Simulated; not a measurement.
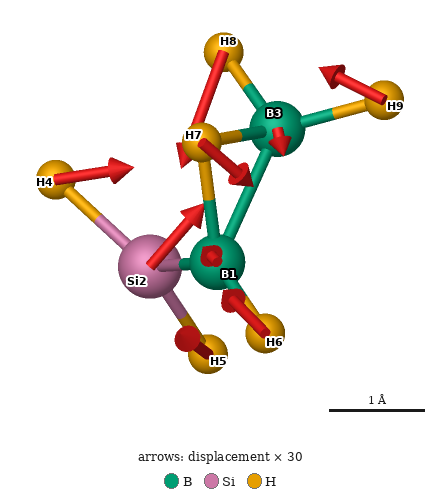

This is a relaxation of B2SiH6. The starting structure is drawn; red arrows show the displacements, magnified 30 times. The two geometries are superimposed by the best rigid fit.

Style: ball-and-stick. Shown from a free direction.

It is one of the separated reactants of a reaction.

Method: RKS PBE0-D4/def2-TZVP.

The input:
```yaml
crystal:
  periodic: [false, false, false]
  atoms:
    - {symbol: B, position_ang: [0.609887, 0.843095, 0.065613]}
    - {symbol: Si, position_ang: [-0.873808, 0.323242, -0.979946]}
    - {symbol: B, position_ang: [0.227434, -0.663119, 0.708377]}
    - {symbol: H, position_ang: [-0.994735, -0.795396, -1.967530]}
    - {symbol: H, position_ang: [-2.220642, 0.926767, -0.699506]}
    - {symbol: H, position_ang: [1.025923, 1.824016, 0.628603]}
    - {symbol: H, position_ang: [1.417491, -0.231459, 0.144612]}
    - {symbol: H, position_ang: [-0.090365, -1.679612, 0.108178]}
    - {symbol: H, position_ang: [0.382032, -0.788058, 1.907666]}
basis:
  gaussian: {orbitals: def2-TZVP}
hamiltonian: {xc: pbe0, dispersion: d4}
relax: {f_tol: 0.005, max_steps: 200}
```

Launched with:
```bash
dft run in.yaml --threads 2 --pin off --events-out ev --progress --plain --max-ram 4352MiB
```

Which element moves most?

Hydrogen: up to 0.045 Å, against 0.030 Å for silicon.

Describe the change and its energy.

H8 moves most after the best rigid fit: 0.045 Å. By element the largest moves are H 0.045 Å, Si 0.030 Å, B 0.011 Å. Near-neighbour distances that change, for instance: B1–H7 1.347 → 1.323 Å, B3–H9 1.216 → 1.194 Å, B1–H6 1.205 → 1.184 Å, B3–H7 1.386 → 1.364 Å. Bond angles that change, for instance: B1–B3–H8 128.0° → 126.0°. The energy falls by 0.035 eV in 7 geometry steps. Largest force component: 0.47 eV/Å at the start, 0.0033 eV/Å at the end.

Cost: the PBE0-D4/def2-TZVP run behind this (9 atoms in its input) needed 19 s of wall time on 2 threads of Arm Neoverse V2. The host was shared with other jobs. The program was a development build.
